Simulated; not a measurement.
# HfCr: a trial structure relaxed, part 2 of 3

Where does HfCr go from the start given, tungsten carbide type (P-6m2, No. 187)?

DFT PBE, scalar-relativistic, plane waves, PAW. Earlier steps stand in the parts before.

### Step 3. Coarse relaxation

input.yaml reads:

```yaml
crystal:
  lattice:
    - [3.2222624673, 0.0, 0.0]
    - [-1.6111312337, 2.7905611544, 0.0]
    - [0.0, 0.0, 3.1428291698]
  atoms:
    - { symbol: Hf, position: [0.0, 0.0, 0.0] }
    - { symbol: Cr, position: [0.6666666667, 0.3333333333, 0.5], spin: 0.53 }
basis:
  ecutwfc: 420
kpoints:
  mp_grid: { grid: [6, 6, 6] }
hamiltonian:
  xc: pbe
scf:
  occupations: { method: gaussian, width: 0.1 }
  lower_state_search: "off"
output:
  forces: true
  stress: true
  eigenvalues: true
  populations: true
magnetization:
  spin_polarized: true
relax:
  adjacent_minimum: "off"
  f_tol: 0.04
  max_steps: 70
  cell: { stress_tol: 0.4 }
```

The run is started by

```console
dft run input.yaml --threads 1 --pin off --max-ram 2560MiB --backend cpu --events-out ev --progress --plain --runs-dir out
```

The program printed:

```text
Warning: RAYON_NUM_THREADS=1 ignored (pool sized by the plan → 1); use --threads N
Engine: dft, aarch64-unknown-linux-gnu
Pseudopotentials: kind: paw
Pseudopotential: Hf, paw, valence charge 26, recommended cutoff 420 eV (normal), Hf.paw
Pseudopotential: Cr, paw, valence charge 14, recommended cutoff 420 eV (normal), Cr.paw
Functional definition: PBE
  parameter kappa = 0.804
  parameter beta = 0.06672455060314922
  exchange = pbe_x(kappa = kappa, mu = beta*pi^2/3)
  correlation = pbe_c(beta = beta)
Crystal: 2 atoms, lattice volume = 28.260 Å³
Basis set: ecut = 420 eV, 551 PW (Γ), exchange–correlation on 48×48×48 points (8 copies of the dense FFT grid, shifted against one another)
Bands: 25, of which v1, the nominal top of the filled ones, is band 20 counted from 1 (19 counted from 0)
Symmetry: 12 space group operations
Space group: P-6m2 (ITA 187), of the structure as read, at distance tolerance 3.0e-5 Å
Magnetic group: BNS 187.209 (UNI 1439), of the structure as read, at distance tolerance 3.0e-5 Å
k-points: 28 of 216 (time reversal used)
Non-local potential: Hf, projectors of the file, l = 0: 3, l = 1: 2, l = 2: 2, l = 3: 3
Non-local potential: Cr, projectors of the file, l = 0: 3, l = 1: 2, l = 2: 3, l = 3: 1
PAW form: soft (Blöchl's): semilocal exchange-correlation on the pseudo side does not see the compensation charge
PAW one-centre angular grid: Hf, 590 points (default); XC on 64 Gauss nodes
PAW one-centre angular grid: Cr, 590 points (default); XC on 64 Gauss nodes
Initial density: superposition of atomic densities (chi_scale 0.1, normalization cell)
Starting moments: Σ|m| = 0.53 μB on 1 of 2 sites
Initial wavefunctions: pseudopotential atomic-orbital guess
Functional: x = pbe(κ = 0.804, μ = 0.2195149727645171), c = pbe(β = 0.06672455060314922)
SCF iter   1: F=—  HF=-19098.643612 eV  |F-HF|=—  |Δ(HF+E_count)|=         —  Δρ=1.35e-1 (↑1.35e-1 ↓9.46e-2)  dr2=1.65e1  dr2_m=1.26e-1  M=0.172 μB ∫|m|=0.240 μB  β_m=0.30  ethr=3.10e-3  ⟨swp⟩=4.2  Hψ=4894  notcnv=0
preconditioner: auto → none  [metal: Δε(μ)=0.014 eV  Ē_g=19.682 eV  σ=0.100 eV  W_gap=0.08  n_scr=8 (ndim 8)  ℏωp=41.9 eV  f_vac=0.000  D(μ)=2.07/eV (n_scr^D=20)  sad-step TF]
SCF iter   2: F=—  HF=-19096.708227 eV  |F-HF|=—  |Δ(HF+E_count)|=    1.94e0  Δρ=2.76e-2 (↑2.49e-2 ↓2.76e-2)  dr2=4.67e-1  dr2_m=7.33e-3  M=0.351 μB ∫|m|=0.404 μB  β_m=0.30  ethr=3.10e-3  ⟨swp⟩=3.2  Hψ=3408  notcnv=0  defer=27
SCF iter   3: F=—  HF=-19096.615284 eV  |F-HF|=—  |Δ(HF+E_count)|=   9.29e-2  Δρ=1.83e-2 (↑1.83e-2 ↓1.41e-2)  dr2=2.04e-1  dr2_m=5.70e-3  M=0.337 μB ∫|m|=0.398 μB  β_m=0.30  ethr=1.17e-3  ⟨swp⟩=3.6  Hψ=2882  notcnv=0  defer=24
SCF iter   4: F=—  HF=-19096.593053 eV  |F-HF|=—  |Δ(HF+E_count)|=   2.22e-2  Δρ=8.31e-3 (↑7.35e-3 ↓8.31e-3)  dr2=4.25e-2  dr2_m=1.14e-3  M=0.380 μB ∫|m|=0.431 μB  β_m=1.00  ethr=5.11e-4  ⟨swp⟩=2.1  Hψ=1951  notcnv=0  defer=24
SCF iter   5: F=—  HF=-19096.601179 eV  |F-HF|=—  |Δ(HF+E_count)|=   8.13e-3  Δρ=2.14e-3 (↑2.10e-3 ↓2.14e-3)  dr2=3.57e-3  dr2_m=1.05e-4  M=0.381 μB ∫|m|=0.444 μB  β_m=1.00  ethr=1.06e-4  ⟨swp⟩=2.2  Hψ=2621  notcnv=0  defer=25
SCF iter   6: F=—  HF=-19096.603510 eV  |F-HF|=—  |Δ(HF+E_count)|=   2.33e-3  Δρ=2.19e-3 (↑2.19e-3 ↓8.58e-4)  dr2=2.37e-3  dr2_m=1.56e-4  M=0.394 μB ∫|m|=0.459 μB  β_m=1.00  ethr=8.93e-6  ⟨swp⟩=2.1  Hψ=2601  notcnv=0  defer=24
SCF iter   7: F=—  HF=-19096.604125 eV  |F-HF|=—  |Δ(HF+E_count)|=   6.15e-4  Δρ=4.43e-4 (↑4.43e-4 ↓3.02e-4)  dr2=3.60e-5  dr2_m=2.11e-5  M=0.397 μB ∫|m|=0.465 μB  β_m=1.00  ethr=5.93e-6  ⟨swp⟩=2.0  Hψ=1543  notcnv=0  defer=24
SCF iter   8: F=—  HF=-19096.604233 eV  |F-HF|=—  |Δ(HF+E_count)|=   1.08e-4  Δρ=4.01e-4 (↑4.01e-4 ↓2.85e-4)  dr2=8.88e-6  dr2_m=2.91e-5  M=0.402 μB ∫|m|=0.471 μB  β_m=1.00  ethr=9.00e-8  ⟨swp⟩=2.1  Hψ=2536  notcnv=0  defer=24
SCF iter   9: F=—  HF=-19096.604318 eV  |F-HF|=—  |Δ(HF+E_count)|=   8.50e-5  Δρ=3.82e-4 (↑3.82e-4 ↓2.65e-4)  dr2=6.95e-6  dr2_m=2.64e-5  M=0.407 μB ∫|m|=0.477 μB  β_m=1.00  ethr=2.22e-8  ⟨swp⟩=2.1  Hψ=2513  notcnv=0  defer=24
SCF iter  10: F=—  HF=-19096.604396 eV  |F-HF|=—  |Δ(HF+E_count)|=   7.81e-5  Δρ=2.82e-4 (↑2.82e-4 ↓2.82e-4)  dr2=3.10e-7  dr2_m=2.04e-5  M=0.412 μB ∫|m|=0.482 μB  β_m=0.30  ethr=1.74e-8  ⟨swp⟩=2.0  Hψ=2509  notcnv=0  defer=24
Mixer restart at iter 10: flushing history
spin-set hold released at iteration 10 (site moments contracting): the magnetisation degrees of freedom join the quasi-Newton model from the next iteration; the mixer history was flushed
SCF iter  11: F=—  HF=-19096.604474 eV  |F-HF|=—  |Δ(HF+E_count)|=   7.84e-5  Δρ=3.89e-4 (↑3.80e-4 ↓3.89e-4)  dr2=4.87e-7  dr2_m=3.79e-5  M=0.414 μB ∫|m|=0.485 μB  β_m=0.52  ethr=7.75e-10  ⟨swp⟩=2.2  Hψ=2534  notcnv=0  defer=24
SCF iter  12: F=—  HF=-19096.604598 eV  |F-HF|=—  |Δ(HF+E_count)|=   1.24e-4  Δρ=5.92e-4 (↑5.92e-4 ↓5.08e-4)  dr2=3.34e-6  dr2_m=7.80e-5  M=0.424 μB ∫|m|=0.497 μB  β_m=0.82  ethr=7.75e-10  ⟨swp⟩=3.0  Hψ=2768  notcnv=0  defer=24
SCF iter  13: F=—  HF=-19096.604748 eV  |F-HF|=—  |Δ(HF+E_count)|=   1.49e-4  Δρ=1.20e-3 (↑4.16e-4 ↓1.20e-3)  dr2=8.41e-4  dr2_m=4.44e-5  M=0.433 μB ∫|m|=0.508 μB  β_m=0.16  ethr=7.75e-10  ⟨swp⟩=3.5  Hψ=3548  notcnv=0  defer=24
SCF iter  14: F=—  HF=-19096.604704 eV  |F-HF|=—  |Δ(HF+E_count)|=   4.34e-5  Δρ=4.60e-4 (↑4.60e-4 ↓4.53e-4)  dr2=3.99e-7  dr2_m=5.38e-5  M=0.443 μB ∫|m|=0.520 μB  β_m=0.23  ethr=7.75e-10  ⟨swp⟩=3.7  Hψ=3525  notcnv=0  defer=24
SCF iter  15: F=—  HF=-19096.604769 eV  |F-HF|=—  |Δ(HF+E_count)|=   6.50e-5  Δρ=2.06e-4 (↑2.06e-4 ↓1.98e-4)  dr2=5.53e-7  dr2_m=1.05e-5  M=0.461 μB ∫|m|=0.544 μB  β_m=0.59  ethr=7.75e-10  ⟨swp⟩=3.0  Hψ=2908  notcnv=0  defer=24
SCF iter  16: F=—  HF=-19096.604804 eV  |F-HF|=—  |Δ(HF+E_count)|=   3.52e-5  Δρ=1.29e-4 (↑8.96e-5 ↓1.29e-4)  dr2=1.37e-6  dr2_m=2.86e-6  M=0.485 μB ∫|m|=0.576 μB  β_m=0.80  ethr=7.75e-10  ⟨swp⟩=3.3  Hψ=3032  notcnv=0  defer=24
SCF iter  17: F=—  HF=-19096.604809 eV  |F-HF|=—  |Δ(HF+E_count)|=   4.66e-6  Δρ=5.98e-5 (↑5.14e-5 ↓5.98e-5)  dr2=6.83e-7  dr2_m=6.47e-7  M=0.479 μB ∫|m|=0.569 μB  β_m=0.68  ethr=7.75e-10  ⟨swp⟩=3.1  Hψ=2912  notcnv=0  defer=24
SCF iter  18: F=—  HF=-19096.604809 eV  |F-HF|=—  |Δ(HF+E_count)|=   9.40e-8  Δρ=4.53e-5 (↑3.02e-5 ↓4.53e-5)  dr2=1.28e-7  dr2_m=3.61e-7  M=0.480 μB ∫|m|=0.570 μB  β_m=0.60  ethr=7.75e-10  ⟨swp⟩=2.5  Hψ=2595  notcnv=0  defer=24
iter 19 did not close the SCF: its close was put off for a magnetic moment that had not settled (scf_convergence_deferred on its scf_iter line)
SCF iter  19: F=-19096.604810 eV  HF=-19096.604810 eV  |F-HF|=8.08e-9  |Δ(HF+E_count)|=   5.73e-7  Δρ=8.13e-6 (↑2.02e-6 ↓8.13e-6)  dr2=1.42e-8  dr2_m=5.72e-9  M=0.482 μB ∫|m|=0.574 μB  β_m=0.71  ethr=2.50e-10  ⟨swp⟩=7.4  Hψ=6347  notcnv=0
iter 20 did not close the SCF: its close was put off for a magnetic moment that had not settled (scf_convergence_deferred on its scf_iter line)
SCF iter  20: F=-19096.604810 eV  HF=-19096.604810 eV  |F-HF|=8.26e-10  |Δ(HF+E_count)|=   3.55e-9  Δρ=2.88e-6 (↑2.88e-6 ↓1.70e-6)  dr2=2.16e-9  dr2_m=1.00e-9  M=0.483 μB ∫|m|=0.574 μB  β_m=0.85  ethr=3.54e-11  ⟨swp⟩=1.9  Hψ=4297  notcnv=0
SCF iter  21: F=-19096.604810 eV  HF=-19096.604810 eV  |F-HF|=3.64e-11  |Δ(HF+E_count)|=   1.98e-9  Δρ=1.06e-6 (↑1.06e-6 ↓9.20e-7)  dr2=2.96e-11  dr2_m=2.49e-10  M=0.483 μB ∫|m|=0.574 μB  ethr=5.40e-12  ⟨swp⟩=1.1  Hψ=4144  notcnv=0
SCF 1 converged in 21 iterations: F = -19096.604810 eV  dr2 = 2.96e-11
relax step   1: F+E_penalty+E_count = -19096.60480979 eV  Δ(F+E_penalty+E_count) = +0.000e0 eV  max|allowed force component| = 1.110e-16 eV/Å  Δτ_max = 0.0000 Å  P = +48.745 GPa  Ω = 28.260 Å³  (21 SCF iters, dr2 threshold 1.00e-7 eV, accepted)
[... from here on, the SCF cycles and remarks between the steps are left out ...]
relax step   2: F+E_penalty+E_count = -19097.31131833 eV  Δ(F+E_penalty+E_count) = -7.065e-1 eV  max|allowed force component| = 1.850e-16 eV/Å  Δτ_max = 0.0000 Å  P = +24.912 GPa  Ω = 31.032 Å³  energy of the carried Pulay correction = -1.959e-3 eV  (13 SCF iters, dr2 threshold 2.00e-7 eV, accepted)
relax step   3: F+E_penalty+E_count = -19097.63472020 eV  Δ(F+E_penalty+E_count) = -3.234e-1 eV  max|allowed force component| = 5.112e-16 eV/Å  Δτ_max = 0.0000 Å  P = +11.036 GPa  Ω = 33.171 Å³  energy of the carried Pulay correction = -3.357e-3 eV  (12 SCF iters, dr2 threshold 2.00e-7 eV, accepted)
relax step   4: F+E_penalty+E_count = -19097.77604860 eV  Δ(F+E_penalty+E_count) = -1.413e-1 eV  max|allowed force component| = 2.961e-16 eV/Å  Δτ_max = 0.0000 Å  P = +4.458 GPa  Ω = 34.394 Å³  energy of the carried Pulay correction = -4.125e-3 eV  (13 SCF iters, dr2 threshold 2.00e-7 eV, accepted)
relax step   5: F+E_penalty+E_count = -19097.85417024 eV  Δ(F+E_penalty+E_count) = -7.812e-2 eV  max|allowed force component| = 1.850e-16 eV/Å  Δτ_max = 0.0000 Å  P = +2.102 GPa  Ω = 34.790 Å³  energy of the carried Pulay correction = -4.382e-3 eV  (24 SCF iters, dr2 threshold 2.00e-7 eV, accepted)
relax step   6: F+E_penalty+E_count = -19097.87524968 eV  Δ(F+E_penalty+E_count) = -2.108e-2 eV  max|allowed force component| = 3.331e-16 eV/Å  Δτ_max = 0.0000 Å  P = +0.261 GPa  Ω = 34.951 Å³  energy of the carried Pulay correction = -4.500e-3 eV  (16 SCF iters, dr2 threshold 2.00e-7 eV, accepted)
relax step   7: F+E_penalty+E_count = -19097.87725691 eV  Δ(F+E_penalty+E_count) = -2.007e-3 eV  max|allowed force component| = 9.252e-17 eV/Å  Δτ_max = 0.0000 Å  P = +0.734 GPa  Ω = 34.960 Å³  energy of the carried Pulay correction = -4.509e-3 eV  (9 SCF iters, dr2 threshold 2.00e-7 eV, accepted)
relax step   8: F+E_penalty+E_count = -19097.88381096 eV  Δ(F+E_penalty+E_count) = -6.554e-3 eV  max|allowed force component| = 6.476e-16 eV/Å  Δτ_max = 0.0000 Å  P = +0.276 GPa  Ω = 34.979 Å³  energy of the carried Pulay correction = -4.530e-3 eV  (9 SCF iters, dr2 threshold 2.00e-7 eV, accepted)
relax step   9: F+E_penalty+E_count = -19097.88363950 eV  Δ(F+E_penalty+E_count) = +1.715e-4 eV  max|allowed force component| = 1.850e-16 eV/Å  Δτ_max = 0.0000 Å  P = -0.355 GPa  Ω = 35.039 Å³  energy of the carried Pulay correction = -4.568e-3 eV  (7 SCF iters, dr2 threshold 2.00e-7 eV, rejected (line search))
relax step  10: F+E_penalty+E_count = -19097.88395044 eV  Δ(F+E_penalty+E_count) = -1.395e-4 eV  max|allowed force component| = 2.776e-16 eV/Å  Δτ_max = 0.0000 Å  P = -0.001 GPa  Ω = 35.010 Å³  energy of the carried Pulay correction = -4.549e-3 eV  (9 SCF iters, accepted)
relax step  11: F+E_penalty+E_count = -19098.02460002 eV  Δ(F+E_penalty+E_count) = -1.406e-1 eV  max|allowed force component| = 2.776e-16 eV/Å  Δτ_max = 0.0000 Å  P = +4.949 GPa  Ω = 35.010 Å³  stress off target by 1.24e1 GPa  SCF on the basis re-selected at this cell (its energy is not comparable with the rows above)  (9 SCF iters)
relax step  12: F+E_penalty+E_count = -19098.06870855 eV  Δ(F+E_penalty+E_count) = -4.411e-2 eV  max|allowed force component| = 1.850e-16 eV/Å  Δτ_max = 0.0000 Å  P = +2.692 GPa  Ω = 35.627 Å³  energy of the carried Pulay correction = -2.298e-4 eV  (9 SCF iters, dr2 threshold 2.00e-7 eV, accepted)
relax step  13: F+E_penalty+E_count = -19098.11452702 eV  Δ(F+E_penalty+E_count) = -4.582e-2 eV  max|allowed force component| = 2.210e-16 eV/Å  Δτ_max = 0.0000 Å  P = +2.191 GPa  Ω = 35.706 Å³  energy of the carried Pulay correction = -2.650e-4 eV  (8 SCF iters, dr2 threshold 2.00e-7 eV, accepted)
relax step  14: F+E_penalty+E_count = -19098.13467216 eV  Δ(F+E_penalty+E_count) = -2.015e-2 eV  max|allowed force component| = 2.961e-16 eV/Å  Δτ_max = 0.0000 Å  P = -0.801 GPa  Ω = 36.600 Å³  energy of the carried Pulay correction = -6.977e-4 eV  (10 SCF iters, dr2 threshold 2.00e-7 eV, accepted)
relax step  15: F+E_penalty+E_count = -19098.13582124 eV  Δ(F+E_penalty+E_count) = -1.149e-3 eV  max|allowed force component| = 2.220e-16 eV/Å  Δτ_max = 0.0000 Å  P = +0.089 GPa  Ω = 36.243 Å³  energy of the carried Pulay correction = -5.122e-4 eV  (9 SCF iters, dr2 threshold 2.00e-7 eV, accepted)
relax step  16: F+E_penalty+E_count = -19098.13784517 eV  Δ(F+E_penalty+E_count) = -2.024e-3 eV  max|allowed force component| = 2.220e-16 eV/Å  Δτ_max = 0.0000 Å  P = +0.183 GPa  Ω = 36.243 Å³  stress off target by 3.05e-1 GPa  SCF on the basis re-selected at this cell (its energy is not comparable with the rows above)  (9 SCF iters)
basis re-selected at this cell: Δ(F+E_penalty+E_count) = -2.024e-3 eV, ΔP = +0.094 GPa vs the last step (what re-selecting the basis moved, of the pressure what is left beyond the Pulay correction that the steps carried, after the strain that the cell walked since its last selection, with what the two solves' SCF thresholds leave and, on support functions, any second-order correction that the steps lacked; it is no measure of the basis error at this ecutwfc). The dense FFT grid was sized anew with the basis: this SCF ran on 24×24×30 points, the steps before it on 24×24×27, so part of this shift can come from that change (see relax.cell in the input reference). This SCF's stress stands 3.05e-1 GPa from its target on what of the cell is left free (relax.cell.stress_tol is 4.00e-1 GPa) and its largest allowed force component is 2.22e-16 eV/Å (relax.f_tol is 4.00e-2 eV/Å): within both. The SCF that opened basis_selection 3 on the relax_step rows held site moments apart from the step before it or from the last such SCF, and the relaxation stands in the state that it held: that need not be the state that the run set out in. Its row bears moments_apart
SCF converged after 9 iterations
Magnetization: 2.1509 μB (21.0755 up, 18.9245 down)
Absolute magnetization: 2.7614 μB (∫|ρ↑−ρ↓|, with the PAW one-centre terms)
Spin contamination: 0.2112 ħ² per cell (⟨S²⟩ above its minimum at these occupations)
Per-site moments (μB) at R_I (Å): [(-0.15412394890782777, 1.1631811590074814), (2.310429343746481, 1.1631811590074814)]
Free energy (F): -19098.137845 eV
Harris-Foulkes:  -19098.137845 eV  (|F-HF|=6.18e-11)
Internal energy: -19098.122507 eV  (E = F + TS)
E sigma→0 (E₀):  -19098.130176 eV
Entropy (-TS):   -0.015339 eV (-7.669 meV/atom)
Fermi energy:    18.183810 eV
--- Per-component energies (eV) ---
  E_band       = -155.079246
  E_kinetic    = 767.756136
  E_local      = -6605.976273  (includes V_loc(G=0)·N_el)
  E_nonlocal   = -1161.941509
  E_hartree    = 3055.838503
  E_xc         = -439.215322
  E_vxc        = -443.479271  (∫ρ·V_xc dr)
  E_paw        = -8126.048970  (= ΣΔE_a)
  E_vpaw       = 1176.884175  (= ΣTr[D̂ρ^β])
  E_aug_tail   = 0.000376  (compensation charges beyond the density's cutoff)
  E_ewald      = -6588.535448
  E_smearing   = -0.015339  (= −TS)
  E_closure    = -0.000000  (closes the sum)
  Σ components = -19098.137845   (vs F -19098.137845, Δ=0.00e0)
--- Forces (eV/Å), atoms counted from 1 ---
  atom   1  Hf     0.00000000    -0.00000000    -0.00000000
  atom   2  Cr    -0.00000000     0.00000000     0.00000000
  max |Σ_I F_I| component: 1.48e-16 eV/Å
--- Stress (GPa, compression-positive) ---
        0.122597      -0.000000      -0.000000
       -0.000000       0.122597      -0.000000
       -0.000000      -0.000000       0.304654
  P = ⅓ Tr σ = 0.1833 GPa (1.833 kbar)
--- Band table (eV; the first three rows and the last of 56) ---
  k-point 0 ↑: bands = ["-54.1064", "-43.3504", "-25.4892", "-25.4031", "-25.4031", "-12.1111", "-11.6450", "-11.6450", "6.6603", "6.6643", "6.6776", "6.6776", "6.6988", "6.6988", "6.7657", "10.9049", "14.7043", "17.2301", "17.2301", "17.4731", "17.4731", "18.9482", "20.0357", "20.0516", "20.0516"]
  k-point 1 ↑: bands = ["-54.1064", "-43.3505", "-25.4877", "-25.4030", "-25.4030", "-12.1209", "-11.6452", "-11.6452", "6.6605", "6.6633", "6.6781", "6.6781", "6.6991", "6.6991", "6.7657", "11.2032", "14.6903", "17.1099", "17.1099", "17.4862", "17.4862", "18.3762", "19.8972", "20.2038", "20.2038"]
  k-point 2 ↑: bands = ["-54.1063", "-43.3509", "-25.4846", "-25.4029", "-25.4029", "-12.1405", "-11.6455", "-11.6455", "6.6599", "6.6621", "6.6794", "6.6794", "6.6996", "6.6996", "6.7657", "12.0233", "14.3837", "17.0140", "17.0140", "17.3517", "17.3517", "17.4762", "19.5676", "20.5866", "20.5866"]
  k-point 27 ↓: bands = ["-51.7435", "-43.3621", "-23.1717", "-23.1663", "-23.1326", "-12.3072", "-12.2969", "-12.0773", "6.6504", "6.6569", "6.6607", "6.6757", "6.6784", "6.6808", "6.7110", "16.5655", "16.7314", "17.1893", "17.4338", "18.0050", "18.1741", "20.2947", "20.2984", "20.8206", "23.0362"]
--- Relaxed structure (14 steps of the walk, 13 accepted, 2 SCFs on fresh bases) ---
  F+E_penalty+E_count = -19098.13784517 eV   max|allowed force component| = 2.220e-16 eV/Å   (the final SCF, on the basis selected at the relaxed cell)
  cell:  # Å, volume = 36.2431 Å³
    - [3.0982792683450153, 2.7756742599405813e-11, -5.475521145247237e-34]
    - [-1.5491396341965458, 2.6831885543915686, -2.592327485867285e-34]
    - [-5.340541855117689e-34, -6.00293464334934e-34, 4.359670006862122]
  atoms:
    - { symbol: Hf, position: [-3.7007434155248955e-17, -1.6655828972498806e-32, -1.1869459682199748e-66] }
    - { symbol: Cr, position: [0.6666666666666665, 0.3333333333333333, 0.5] }
--- Löwdin populations: 2 sites ---
  site symbol       q [e]    m [muB]
     0     Hf     25.9788    -0.3446
     1     Cr     13.8699     2.5125
  spilling = 0.003782 (of n_electrons = 40.000000)
```

Run time: 2 min. Hardware: 1 thread of Arm Neoverse V1, shared host; peak memory 0.36 GiB.

Relaxation path:

```
step  E - E(step 1) (eV/cell)  largest force component (eV/Å)  pressure (GPa)  volume (Å³)
   1                   0.0000                          0.0000           48.75        28.26
   2                  -0.7065                          0.0000           24.91        31.03
   3                  -1.0299                          0.0000           11.04        33.17
   4                  -1.1712                          0.0000            4.46        34.39
   5                  -1.2494                          0.0000            2.10        34.79
   6                  -1.2704                          0.0000            0.26        34.95
   7                  -1.2724                          0.0000            0.73        34.96
   8                  -1.2790                          0.0000            0.28        34.98
   9                  -1.2788                          0.0000           -0.36        35.04
  10                  -1.2791                          0.0000            0.00        35.01
  11                  -1.4198                          0.0000            4.95        35.01
  12                  -1.4639                          0.0000            2.69        35.63
  13                  -1.5097                          0.0000            2.19        35.71
  14                  -1.5299                          0.0000           -0.80        36.60
  15                  -1.5310                          0.0000            0.09        36.24
  16                  -1.5330                          0.0000            0.18        36.24
```

Step 1 is the start. Steps 11, 16 each repeat the geometry before them on a plane-wave basis chosen anew, so the energy can jump there without any move. Step 9 was tried and not accepted.

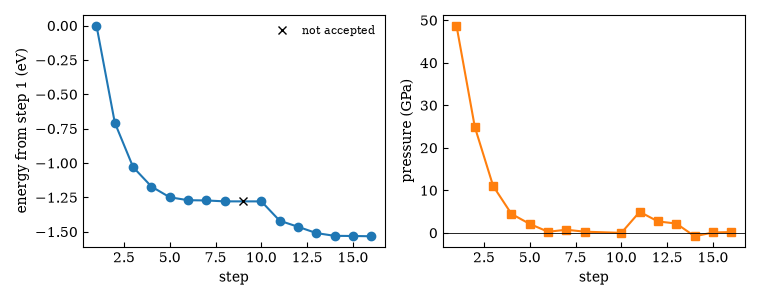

Energy and pressure along the relaxation.

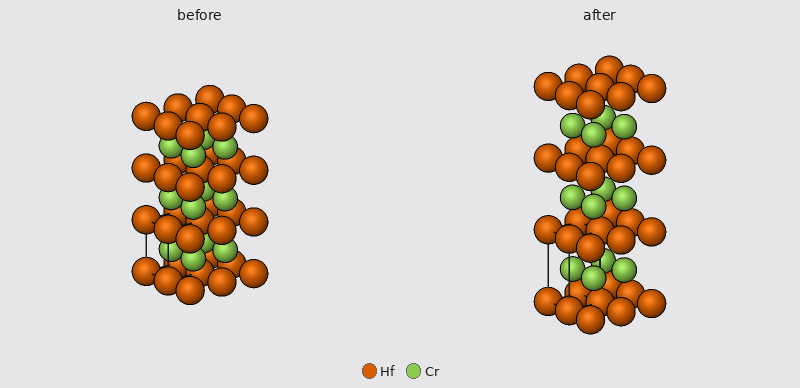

Before and after, at one scale.

|  | before | after | change |
| --- | --- | --- | --- |
| a (Å) | 3.222 | 3.098 | -3.8 % |
| b (Å) | 3.222 | 3.098 | -3.8 % |
| c (Å) | 3.143 | 4.360 | +38.7 % |
| volume (Å³/atom) | 14.13 | 18.12 | +28.2 % |
| shortest distance (Å) | 2.435 | 2.820 | +15.8 % |
| space group (0.01 Å) | P-6m2 | P-6m2 | same |

The run keeps the 12 symmetry operations of the start, so it could not have lowered the symmetry.

Per atom:

| atom | moment in the atom's sphere (μB) | Löwdin electrons |
| --- | --- | --- |
| Hf1 | -0.15 | 25.98 |
| Cr2 | 2.31 | 13.87 |

The Löwdin counts miss 0.15 of the 40 electrons, which the atomic orbitals do not span, so they are no charges.

[end of part 2 of 3]
